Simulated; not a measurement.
**BiBr2: one candidate of a structure search**

Where does this trial cell of BiBr2 go when cell and atoms are let free?

Computed with an electronic-structure code (DFT PBE, scalar-relativistic, plane waves, PAW, unless a step's input says otherwise).

### 1 The system as given

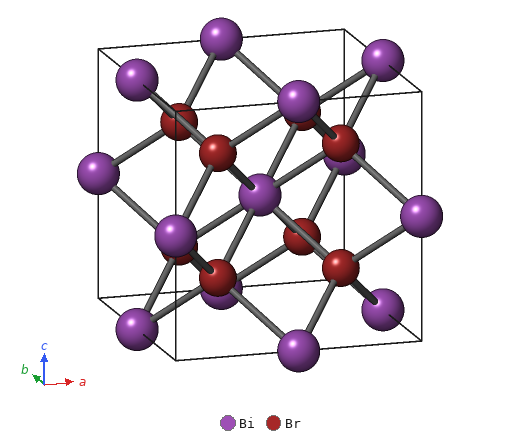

Start, viewed slightly off an axis; bismuth purple, bromine red. The cell drawn here is the conventional one.

Structure file:

```
Bi Br
1.0
     0.00000    3.62084    3.62084
     3.62084    0.00000    3.62084
     3.62084    3.62084    0.00000
Bi Br
1 2
Direct
  0.50000 0.50000 0.50000
  0.25000 0.25000 0.25000
  0.75000 0.75000 0.75000
```

Recipe of the guess: random cell by space group and Wyckoff sites (Fm-3m, No. 225). Lengths come from tabulated atomic sizes and are only a guess.

### 2 The guess as it stands, on a coarse mesh

Input file input.yaml:

```yaml
crystal:
  lattice:
    - [0.0, 3.62083536, 3.62083536]
    - [3.62083536, 0.0, 3.62083536]
    - [3.62083536, 3.62083536, 0.0]
  atoms:
    - { symbol: Bi, position: [0.5, 0.5, 0.5] }
    - { symbol: Br, position: [0.25, 0.25, 0.25] }
    - { symbol: Br, position: [0.75, 0.75, 0.75] }
basis:
  ecutwfc: 420
kpoints:
  mp_grid: { grid: [4, 4, 4] }
hamiltonian:
  xc: pbe
scf:
  occupations: { method: gaussian, width: 0.1 }
  lower_state_search: "off"
output:
  forces: true
  stress: true
  eigenvalues: true
```

Launch:

```bash
$ dft run input.yaml --threads 1 --pin off --max-ram 2048MiB --backend cpu --events-out ev --progress --plain --runs-dir out
```

Standard output, shortened:

```text
Warning: RAYON_NUM_THREADS=1 ignored (pool sized by the plan → 1); use --threads N
[...]
Pseudopotentials: kind: paw
Pseudopotential: Bi, paw, valence charge 15, recommended cutoff 420 eV (normal), Bi.paw
Pseudopotential: Br, paw, valence charge 7, recommended cutoff 420 eV (normal), Br.paw
Functional definition: PBE
[...]
Crystal: 3 atoms, lattice volume = 94.942 Å³
Basis set: ecut = 420 eV, 1837 PW (Γ), exchange–correlation on 72×72×72 points (8 copies of the dense FFT grid, shifted against one another)
Bands: 19, of which v1, the nominal top of the filled ones, is band 15 counted from 1 (14 counted from 0)
Symmetry: 48 space group operations
Space group: Fm-3m (ITA 225), of the structure as read, at distance tolerance 4.6e-5 Å
k-points: 8 of 64
[...]
SCF iter   1: F=—  HF=-17963.778712 eV  |F-HF|=—  |Δ(HF+E_count)|=         —  Δρ=9.58e-4  dr2=8.40e-4  ethr=1.77e-3  ⟨swp⟩=6.8  Hψ=820  notcnv=0
[...]
SCF iter   6: F=-17963.778955 eV  HF=-17963.778955 eV  |F-HF|=5.07e-8  |Δ(HF+E_count)|=   1.67e-8  Δρ=5.78e-6  dr2=8.98e-8  ethr=3.45e-10  ⟨swp⟩=5.8  Hψ=789  notcnv=0
[...]
SCF converged after 6 iterations
Free energy (F): -17963.778955 eV
[...]
E sigma→0 (E₀):  -17963.767843 eV
Entropy (-TS):   -0.022224 eV (-7.408 meV/atom)
Fermi energy:    7.328572 eV
[...]
--- Forces (eV/Å), atoms counted from 1 ---
  atom   1  Bi     0.00000000    -0.00000000    -0.00000000
  atom   2  Br     0.00000000    -0.00000000     0.00000000
  atom   3  Br     0.00000000     0.00000000    -0.00000000
[...]
--- Stress (GPa, compression-positive) ---
        1.597319      -0.000000       0.000000
        0.000000       1.597319       0.000000
        0.000000       0.000000       1.597319
  P = ⅓ Tr σ = 1.5973 GPa (15.973 kbar)
--- Band table (eV; the first three rows and the last of 8) ---
  k-point 0: bands = ["-17.1054", "-17.1054", "-17.1054", "-17.1030", "-17.1030", "-9.6582", "-8.3774", "-3.5060", "2.4340", "2.4340", "2.4340", "3.2528", "3.2528", "3.2528", "6.7564", "6.7564", "6.7564", "11.4308", "12.0696"]
[...]
```

Wall time 1 s (1 thread of Intel Xeon Platinum 8488C (Sapphire Rapids), shared host); peak memory 0.35 GiB.

From the probe: pressure 1.6 GPa, largest force 0.00 eV/Å, gap on this mesh none (metal). A guess like this is first relaxed loosely on the coarse mesh.

### 3 Rough relaxation on the coarse mesh

Edit input.yaml of step 2 so:

```diff
@@ -22 +22,6 @@
   eigenvalues: true
+relax:
+  adjacent_minimum: "off"
+  f_tol: 0.04
+  max_steps: 70
+  cell: { stress_tol: 0.4 }
```

Launch:

```bash
$ dft run input.yaml --threads 1 --pin off --max-ram 2048MiB --backend cpu --events-out ev --progress --plain --runs-dir out
```

Standard output:

```text
Warning: RAYON_NUM_THREADS=1 ignored (pool sized by the plan → 1); use --threads N
Engine: dft, x86_64-unknown-linux-gnu
[... 4 set-up lines as earlier in the session ...]
  parameter kappa = 0.804
  parameter beta = 0.06672455060314922
  exchange = pbe_x(kappa = kappa, mu = beta*pi^2/3)
  correlation = pbe_c(beta = beta)
Crystal: 3 atoms, lattice volume = 94.942 Å³
Basis set: ecut = 420 eV, 1837 PW (Γ), exchange–correlation on 72×72×72 points (8 copies of the dense FFT grid, shifted against one another)
Bands: 19, of which v1, the nominal top of the filled ones, is band 15 counted from 1 (14 counted from 0)
[... 2 set-up lines as earlier in the session ...]
k-points: 8 of 64
Non-local potential: Bi, projectors of the file, l = 0: 2, l = 1: 2, l = 2: 2, l = 3: 2
Non-local potential: Br, projectors of the file, l = 0: 2, l = 1: 2, l = 2: 2
PAW form: soft (Blöchl's): semilocal exchange-correlation on the pseudo side does not see the compensation charge
PAW one-centre angular grid: Bi, 590 points (default); XC on 64 Gauss nodes
PAW one-centre angular grid: Br, 110 points (default); XC on 64 Gauss nodes
Initial density: superposition of atomic densities (neutral atoms: chi_scale 0, normalization atom), corrected by the library's trained network
Initial wavefunctions: pseudopotential atomic-orbital guess
Functional: x = pbe(κ = 0.804, μ = 0.2195149727645171), c = pbe(β = 0.06672455060314922)
SCF iter   1: F=—  HF=-17963.778713 eV  |F-HF|=—  |Δ(HF+E_count)|=         —  Δρ=9.58e-4  dr2=8.40e-4  ethr=1.77e-3  ⟨swp⟩=6.8  Hψ=820  notcnv=0
preconditioner: auto → LDOS  [insulator: Δε(μ)=0.130 eV  Ē_g=10.277 eV  σ=0.100 eV  W_gap=0.58  n_scr=14 (ndim 8)  ℏωp=16.6 eV  f_vac=0.064  D(μ)=4.43/eV (n_scr^D=50)  ε∞_Penn≈3.6  β→1.0]
SCF iter   2: F=—  HF=-17963.778963 eV  |F-HF|=—  |Δ(HF+E_count)|=   2.51e-4  Δρ=4.35e-4  dr2=2.05e-4  ethr=2.90e-6  ⟨swp⟩=2.9  Hψ=388  notcnv=0
SCF iter   3: F=—  HF=-17963.778963 eV  |F-HF|=—  |Δ(HF+E_count)|=   5.24e-7  Δρ=2.35e-4  dr2=4.11e-5  ethr=7.07e-7  ⟨swp⟩=2.0  Hψ=265  notcnv=0
SCF iter   4: F=—  HF=-17963.778955 eV  |F-HF|=—  |Δ(HF+E_count)|=   8.15e-6  Δρ=5.30e-5  dr2=4.73e-6  ethr=1.42e-7  ⟨swp⟩=2.0  Hψ=262  notcnv=0
SCF iter   5: F=—  HF=-17963.778955 eV  |F-HF|=—  |Δ(HF+E_count)|=   3.29e-7  Δρ=1.83e-5  dr2=8.10e-7  ethr=1.63e-8  ⟨swp⟩=2.2  Hψ=216  notcnv=0
SCF iter   6: F=-17963.778955 eV  HF=-17963.778955 eV  |F-HF|=5.05e-8  |Δ(HF+E_count)|=   1.84e-8  Δρ=5.80e-6  dr2=8.97e-8  ethr=3.45e-10  ⟨swp⟩=5.6  Hψ=778  notcnv=0
SCF 1 converged in 6 iterations: F = -17963.778955 eV  dr2 = 8.97e-8
relax step   1: F+E_penalty+E_count = -17963.77895506 eV  Δ(F+E_penalty+E_count) = +0.000e0 eV  max|allowed force component| = 7.710e-18 eV/Å  Δτ_max = 0.0000 Å  P = +1.597 GPa  Ω = 94.942 Å³  (6 SCF iters, dr2 threshold 1.00e-7 eV, accepted)
Crystal: 3 atoms, lattice volume = 99.277 Å³
Basis set: ecut = 420 eV, 1917 PW (Γ), exchange–correlation on 72×72×72 points (8 copies of the dense FFT grid, shifted against one another)
Initial density: handed on by an earlier stage of this run
Initial wavefunctions: those handed on with the density
iter 1 solved again at ethr=1.59e-5 eV; its pass at ethr=3.10e-3 eV (dr2=4.62e-3 eV) is discarded
SCF iter   1: F=—  HF=-17963.801730 eV  |F-HF|=—  |Δ(HF+E_count)|=         —  Δρ=1.20e-3  dr2=4.19e-3  ethr=1.59e-5  ⟨swp⟩=2.2  Hψ=1002  notcnv=0
preconditioner: auto → LDOS  [metal: Δε(μ)=0.117 eV  Ē_g=10.157 eV  σ=0.100 eV  W_gap=0.46  n_scr=14 (ndim 8)  ℏωp=16.2 eV  f_vac=0.084  D(μ)=6.08/eV (n_scr^D=58)  β→1.0]
SCF iter   2: F=—  HF=-17963.800581 eV  |F-HF|=—  |Δ(HF+E_count)|=   1.15e-3  Δρ=8.42e-4  dr2=1.56e-3  ethr=1.44e-5  ⟨swp⟩=2.4  Hψ=244  notcnv=0
SCF iter   3: F=—  HF=-17963.800415 eV  |F-HF|=—  |Δ(HF+E_count)|=   1.66e-4  Δρ=5.30e-4  dr2=6.68e-4  ethr=5.39e-6  ⟨swp⟩=2.0  Hψ=241  notcnv=0
SCF iter   4: F=—  HF=-17963.800205 eV  |F-HF|=—  |Δ(HF+E_count)|=   2.10e-4  Δρ=1.70e-4  dr2=3.70e-5  ethr=2.30e-6  ⟨swp⟩=2.1  Hψ=266  notcnv=0
SCF iter   5: F=—  HF=-17963.800215 eV  |F-HF|=—  |Δ(HF+E_count)|=   9.64e-6  Δρ=2.05e-5  dr2=5.19e-7  ethr=1.28e-7  ⟨swp⟩=2.0  Hψ=216  notcnv=0
SCF iter   6: F=-17963.800215 eV  HF=-17963.800215 eV  |F-HF|=1.88e-8  |Δ(HF+E_count)|=   4.08e-7  Δρ=4.20e-6  dr2=2.16e-8  ethr=1.03e-9  ⟨swp⟩=7.1  Hψ=807  notcnv=0
SCF 2 converged in 6 iterations: F = -17963.800215 eV  dr2 = 2.16e-8
relax step   2: F+E_penalty+E_count = -17963.80021515 eV  Δ(F+E_penalty+E_count) = -2.126e-2 eV  max|allowed force component| = 1.064e-16 eV/Å  Δτ_max = 0.0000 Å  P = +0.081 GPa  Ω = 99.277 Å³  energy of the carried Pulay correction = -5.353e-4 eV  (6 SCF iters, dr2 threshold 3.00e-7 eV, accepted)
Initial wavefunctions: pseudopotential atomic-orbital guess (no wavefunctions were taken with the density)
iter 1 solved again at ethr=4.98e-7 eV; its pass at ethr=3.10e-3 eV (dr2=1.44e-4 eV) is discarded
SCF iter   1: F=—  HF=-17963.799504 eV  |F-HF|=—  |Δ(HF+E_count)|=         —  Δρ=1.68e-4  dr2=9.41e-7  ethr=4.98e-7  ⟨swp⟩=3.8  Hψ=1293  notcnv=0
preconditioner: auto → LDOS  [metal: Δε(μ)=0.119 eV  Ē_g=10.140 eV  σ=0.100 eV  W_gap=0.47  n_scr=14 (ndim 8)  ℏωp=16.2 eV  f_vac=0.082  D(μ)=6.10/eV (n_scr^D=58)  β→1.0]
SCF iter   2: F=—  HF=-17963.800706 eV  |F-HF|=—  |Δ(HF+E_count)|=   1.20e-3  Δρ=9.30e-6  dr2=5.31e-8  ethr=3.25e-9  ⟨swp⟩=2.0  Hψ=273  notcnv=0
SCF iter   3: F=—  HF=-17963.800706 eV  |F-HF|=—  |Δ(HF+E_count)|=   6.97e-8  Δρ=3.70e-6  dr2=9.68e-9  ethr=1.83e-10  ⟨swp⟩=2.1  Hψ=271  notcnv=0
SCF iter   4: F=-17963.800706 eV  HF=-17963.800706 eV  |F-HF|=1.48e-9  |Δ(HF+E_count)|=   2.91e-8  Δρ=7.33e-7  dr2=3.89e-10  ethr=6.62e-12  ⟨swp⟩=7.2  Hψ=812  notcnv=0
SCF 3 converged in 4 iterations: F = -17963.800706 eV  dr2 = 3.89e-10
relax step   3: F+E_penalty+E_count = -17963.80070611 eV  Δ(F+E_penalty+E_count) = -4.910e-4 eV  max|allowed force component| = 1.126e-16 eV/Å  Δτ_max = 0.0000 Å  P = +0.077 GPa  Ω = 99.277 Å³  stress off target by 7.69e-2 GPa  SCF on the basis re-selected at this cell (its energy is not comparable with the rows above)  (4 SCF iters)
basis re-selected at this cell: Δ(F+E_penalty+E_count) = -4.910e-4 eV, ΔP = -0.004 GPa vs the last step (what re-selecting the basis moved, of the pressure what is left beyond the Pulay correction that the steps carried, after the strain that the cell walked since its last selection, with what the two solves' SCF thresholds leave and, on support functions, any second-order correction that the steps lacked; it is no measure of the basis error at this ecutwfc). This SCF's stress stands 7.69e-2 GPa from its target on what of the cell is left free (relax.cell.stress_tol is 4.00e-1 GPa) and its largest allowed force component is 1.13e-16 eV/Å (relax.f_tol is 4.00e-2 eV/Å): within both
SCF converged after 4 iterations
Free energy (F): -17963.800706 eV
Harris-Foulkes:  -17963.800706 eV  (|F-HF|=1.48e-9)
Internal energy: -17963.770189 eV  (E = F + TS)
E sigma→0 (E₀):  -17963.785448 eV
Entropy (-TS):   -0.030517 eV (-10.172 meV/atom)
Fermi energy:    6.727955 eV
--- Per-component energies (eV) ---
  E_band       = -187.833134
  E_kinetic    = 565.162573
  E_local      = -2225.481055  (includes V_loc(G=0)·N_el)
  E_nonlocal   = 702.185147
  E_hartree    = 714.343218
  E_xc         = -678.551990
  E_vxc        = -348.982270  (∫ρ·V_xc dr)
  E_paw        = -15156.298837  (= ΣΔE_a)
  E_vpaw       = -309.404315  (= ΣTr[D̂ρ^β])
  E_aug_tail   = -0.000440  (compensation charges beyond the density's cutoff)
  E_ewald      = -1885.128805
  E_smearing   = -0.030517  (= −TS)
  E_closure    = 0.000000  (closes the sum)
  Σ components = -17963.800706   (vs F -17963.800706, Δ=0.00e0)
--- Forces (eV/Å), atoms counted from 1 ---
  atom   1  Bi     0.00000000     0.00000000     0.00000000
  atom   2  Br    -0.00000000     0.00000000     0.00000000
  atom   3  Br     0.00000000    -0.00000000    -0.00000000
  max |Σ_I F_I| component: 1.85e-17 eV/Å
--- Stress (GPa, compression-positive) ---
        0.076947      -0.000000       0.000000
       -0.000000       0.076947      -0.000000
        0.000000      -0.000000       0.076947
  P = ⅓ Tr σ = 0.0769 GPa (0.769 kbar)
--- Band table (eV; the first three rows and the last of 8) ---
  k-point 0: bands = ["-17.6686", "-17.6686", "-17.6680", "-17.6680", "-17.6680", "-9.9606", "-8.8309", "-4.1428", "2.0692", "2.0692", "2.0692", "2.8314", "2.8314", "2.8314", "6.2290", "6.2290", "6.2290", "10.8369", "11.6169"]
  k-point 1: bands = ["-17.6693", "-17.6687", "-17.6687", "-17.6671", "-17.6671", "-9.7560", "-8.9437", "-4.5279", "1.7243", "1.9063", "1.9063", "2.7431", "2.7431", "3.5390", "6.6116", "6.7309", "6.7309", "12.1271", "12.3010"]
  k-point 2: bands = ["-17.6707", "-17.6690", "-17.6690", "-17.6661", "-17.6661", "-9.3283", "-9.2722", "-4.9032", "1.7806", "1.7854", "1.7854", "2.6208", "2.6208", "3.5690", "7.3476", "7.3476", "7.6574", "11.9103", "12.8412"]
  k-point 7: bands = ["-17.6692", "-17.6692", "-17.6688", "-17.6681", "-17.6652", "-9.2324", "-9.2324", "-5.2429", "0.6433", "1.9218", "1.9218", "2.7441", "3.8838", "3.8991", "7.3211", "7.3211", "7.7089", "11.2908", "13.3831"]
--- Relaxed structure (2 steps of the walk, 2 accepted, 1 SCFs on fresh bases) ---
  F+E_penalty+E_count = -17963.80070611 eV   max|allowed force component| = 1.126e-16 eV/Å   (the final SCF, on the basis selected at the relaxed cell)
  cell:  # Å, volume = 99.2768 Å³
    - [2.292917414803016e-34, 3.6751292436555256, 3.6751292436555256]
    - [3.6751292436555256, 5.22275633371798e-34, 3.6751292436555256]
    - [3.6751292436555256, 3.6751292436555256, -1.2738430082238974e-35]
  atoms:
    - { symbol: Bi, position: [0.5, 0.5, 0.5] }
    - { symbol: Br, position: [0.25, 0.25, 0.25] }
    - { symbol: Br, position: [0.75, 0.75, 0.75] }
```

Wall time 2.9 s (1 thread of Intel Xeon Platinum 8488C (Sapphire Rapids), shared host); peak memory 0.37 GiB.

The steps of the relaxation:

| step | E - E(step 1) (eV/cell) | largest force component (eV/Å) | pressure (GPa) | volume (Å³) |
| --- | --- | --- | --- | --- |
| 1 | 0.0000 | 0.0000 | 1.60 | 94.94 |
| 2 | -0.0213 | 0.0000 | 0.08 | 99.28 |
| 3 | -0.0218 | 0.0000 | 0.08 | 99.28 |

Step 1 is the start. Step 3 repeats the geometry before it on a plane-wave basis chosen anew for that cell, so its energy need not be comparable with the rows above.

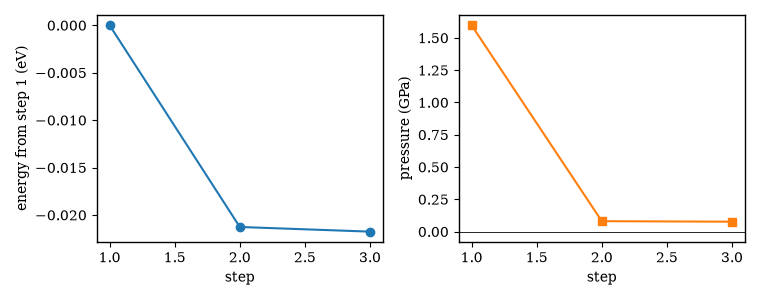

Energy and pressure along the relaxation.

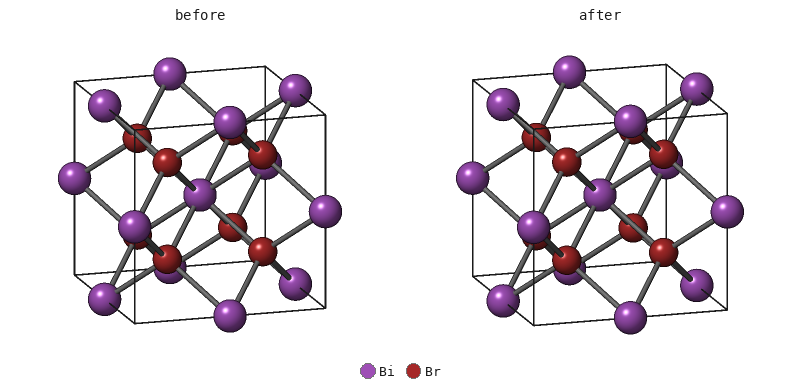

Before and after, at one scale.

Lengths and angles in the start's conventional setting:

|  | before | after | change |
| --- | --- | --- | --- |
| a (Å) | 7.242 | 7.350 | +1.5 % |
| b (Å) | 7.242 | 7.350 | +1.5 % |
| c (Å) | 7.242 | 7.350 | +1.5 % |
| volume (Å³/atom) | 31.65 | 33.09 | +4.6 % |
| shortest distance (Å) | 3.136 | 3.183 | +1.5 % |
| space group (0.01 Å) | Fm-3m | Fm-3m | same |

Forces and stress were held to the start's 48 operations: a distortion of lower symmetry was not tested.

### 4 Final relaxation

The end of the coarse run is made exact in the group found at a tolerance of 0.06 Å and reduced to its primitive cell.

Input file input.yaml:

```yaml
crystal:
  lattice:
    - [0.0, 3.6751292437, 3.6751292437]
    - [3.6751292437, 0.0, 3.6751292437]
    - [3.6751292437, 3.6751292437, 0.0]
  atoms:
    - { symbol: Bi, position: [0.5, 0.5, 0.5] }
    - { symbol: Br, position: [0.25, 0.25, 0.25] }
    - { symbol: Br, position: [0.75, 0.75, 0.75] }
basis:
  ecutwfc: 420
kpoints:
  mp_grid: { grid: [12, 12, 12] }
hamiltonian:
  xc: pbe
scf:
  occupations: { method: gaussian, width: 0.1 }
output:
  forces: true
  stress: true
  eigenvalues: true
  write_density: true
  write_potential: true
  elf: true
  volumetric_format: npy
relax:
  adjacent_minimum: "off"
  f_tol: 0.01
  max_steps: 80
  cell: { stress_tol: 0.05 }
```

Launch:

```bash
$ dft run input.yaml --threads 1 --pin off --max-ram 2048MiB --backend cpu --events-out ev --progress --plain --runs-dir out
```

Standard output, shortened:

```text
Warning: RAYON_NUM_THREADS=1 ignored (pool sized by the plan → 1); use --threads N
[...]
[... 4 set-up lines as earlier in the session ...]
[...]
Crystal: 3 atoms, lattice volume = 99.277 Å³
Basis set: ecut = 420 eV, 1917 PW (Γ), exchange–correlation on 72×72×72 points (8 copies of the dense FFT grid, shifted against one another)
Bands: 19, of which v1, the nominal top of the filled ones, is band 15 counted from 1 (14 counted from 0)
[... 2 set-up lines as earlier in the session ...]
k-points: 72 of 1728
[...]
SCF iter   1: F=—  HF=-17963.888416 eV  |F-HF|=—  |Δ(HF+E_count)|=         —  Δρ=1.06e-3  dr2=1.04e-3  ethr=1.77e-3  ⟨swp⟩=6.6  Hψ=7428  notcnv=0
[...]
        0.011068      -0.000000      -0.000000
        0.000000       0.011068       0.000000
        0.000000      -0.000000       0.011068
  P = ⅓ Tr σ = 0.0111 GPa (0.111 kbar)
--- Band table (eV; the first three rows and the last of 72) ---
  k-point 0: bands = ["-17.6652", "-17.6652", "-17.6644", "-17.6644", "-17.6644", "-9.9654", "-8.8370", "-4.1398", "2.0649", "2.0649", "2.0649", "2.8286", "2.8286", "2.8286", "6.2290", "6.2290", "6.2290", "10.8340", "11.6143"]
[...]
--- Relaxed structure (1 steps of the walk, 1 accepted, 1 SCFs on fresh bases) ---
  F+E_penalty+E_count = -17963.88797507 eV   max|allowed force component| = 3.547e-17 eV/Å   (the final SCF, on the basis selected at the relaxed cell)
  cell:  # Å, volume = 99.2768 Å³
    - [0.0, 3.6751292437, 3.6751292437]
    - [3.6751292437, 0.0, 3.6751292437]
    - [3.6751292437, 3.6751292437, 0.0]
  atoms:
    - { symbol: Bi, position: [0.49999999999999994, 0.49999999999999994, 0.49999999999999994] }
    - { symbol: Br, position: [0.24999999999999997, 0.24999999999999997, 0.24999999999999997] }
    - { symbol: Br, position: [0.75, 0.75, 0.75] }
```

It took 12 s on 1 thread of Intel Xeon Platinum 8488C (Sapphire Rapids), shared host; peak memory 0.47 GiB.

Relaxation path:

| step | E - E(step 1) (eV/cell) | largest force component (eV/Å) | pressure (GPa) | volume (Å³) |
| --- | --- | --- | --- | --- |
| 1 | 0.0000 | 0.0000 | 0.01 | 99.28 |
| 2 | 0.0000 | 0.0000 | 0.01 | 99.28 |

Step 1 is the start. Step 2 repeats the geometry before it on a plane-wave basis chosen anew for that cell, so its energy need not be comparable with the rows above.

Lengths and angles in the start's conventional setting:

|  | before | after | change |
| --- | --- | --- | --- |
| a (Å) | 7.350 | 7.350 | 0.0 % |
| b (Å) | 7.350 | 7.350 | 0.0 % |
| c (Å) | 7.350 | 7.350 | 0.0 % |
| volume (Å³/atom) | 33.09 | 33.09 | 0.0 % |
| shortest distance (Å) | 3.183 | 3.183 | 0.0 % |
| space group (0.01 Å) | Fm-3m | Fm-3m | same |

The run keeps the 48 symmetry operations of the start, so it could not have lowered the symmetry.

The maps below are laid out on this run's own conventional cell (a, b, c = 7.350, 7.350, 7.350 Å).

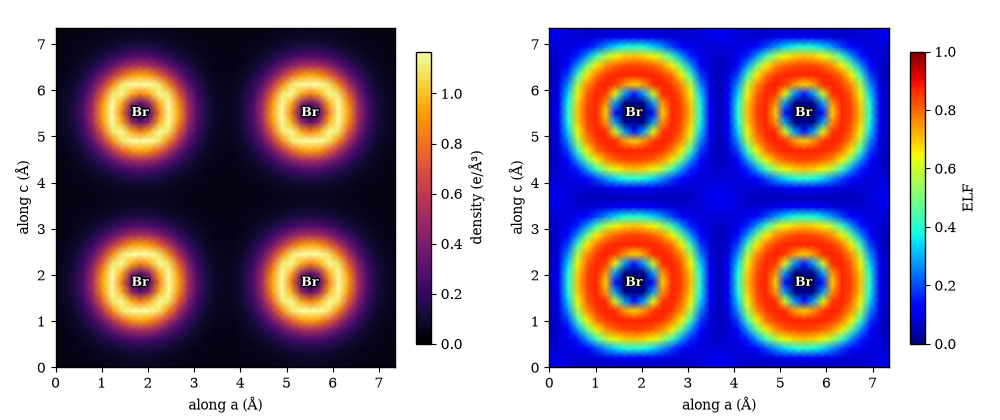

Density (left) and ELF (right) in a lattice plane of the grid's cell (edges 7.35 and 7.35 Å, at 0.250 of the third edge), which holds Br. Only atoms in the plane are labelled. Both are smooth fields of the valence electrons: close to the nuclei they are not physical.

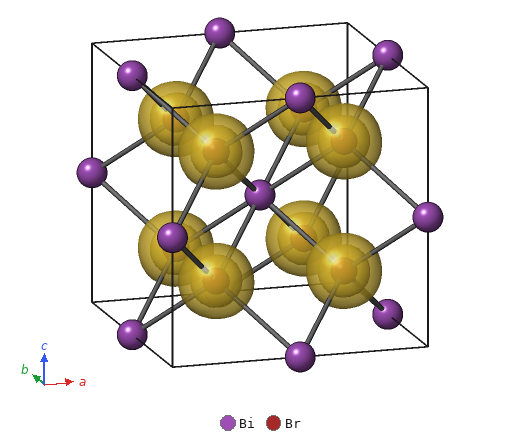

Surface of ELF = 0.83, drawn in one cell.

Outside the cores ELF peaks at 0.89 in the shell around Br, 0.8 Å from Br.

### 5 Summary of results

| quantity | value |
| --- | --- |
| symmetry at the end (tolerance 0.05 Å) | space group Fm-3m (No. 225) |
| conventional cell | a = 7.350 Å, b = 7.350 Å, c = 7.350 Å, α = 90.00°, β = 90.00°, γ = 90.00° |
| volume | 33.09 Å³/atom |
| energy over the elements | -0.32 eV/atom |
| gap on the mesh | none (metal) |

**Reading.** The space group Fm-3m (No. 225) is kept, and the volume per atom grows by 4.6 % from the first guess. A negative formation energy is needed for stability but isn't enough; other structures and compounds were not set against it here. No finished test with a distortion of lower symmetry is shown, so the end may be a saddle point. The runs treat Bi without spin-orbit coupling. The final runs have no spin polarisation, so no magnetic state was tried and one may lie lower.
